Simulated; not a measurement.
# Electronic density of states of amorphous Ge₂Sb₂Te₅ with 12 at. % C

Amorphous Ge₂Sb₂Te₅ with 12 at. % C. The cell has 82 atoms. It was melted and quenched with a machine-learned potential, then relaxed with the functional used here. A PBE calculation by the program (a plane-wave cutoff of 420 eV and the Γ point alone). The curves show what each element contributes.

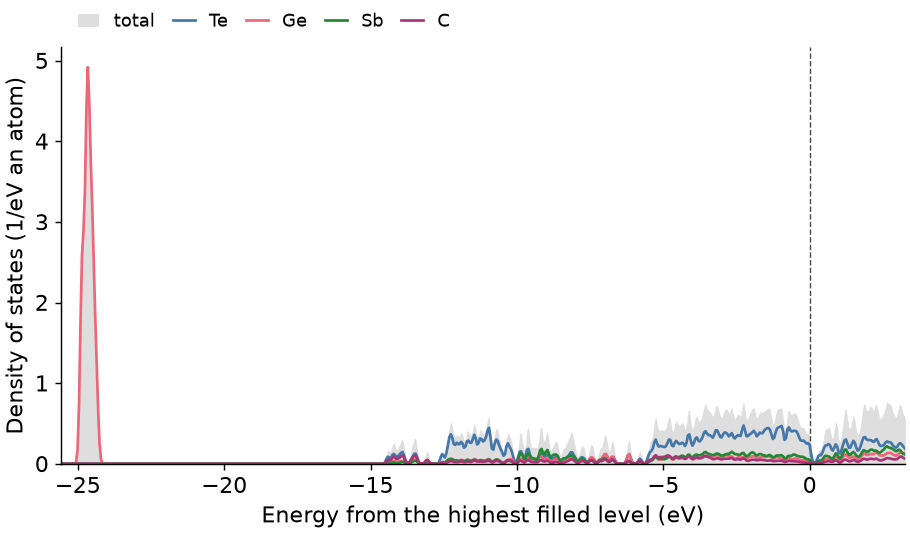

The gap between the highest filled and the lowest empty level is 0.3 eV. Only the Γ point was run; other k-points may narrow this a little. The uppermost 1.5 eV of filled states are mostly Te p (about 65 %), then Sb p (15 %). In the first eV above the gap, Te p has the largest share (about 50 %). The group between −25.1 and −24.2 eV holds 10 electrons a germanium atom: the Ge d shell. PBE as a rule gives too small a gap. Spin–orbit coupling is left out. This cell is one sample of the disorder; single levels at the edges of the gap, and with them its width, differ from sample to sample.

Measured cost: 69 s on 4 threads of Arm Neoverse V1, shared host (SCF and DOS, PBE+D3(BJ), Ge8Sb8Te20C5, 82 atoms, k-mesh 1×1×1, cutoff 420 eV).
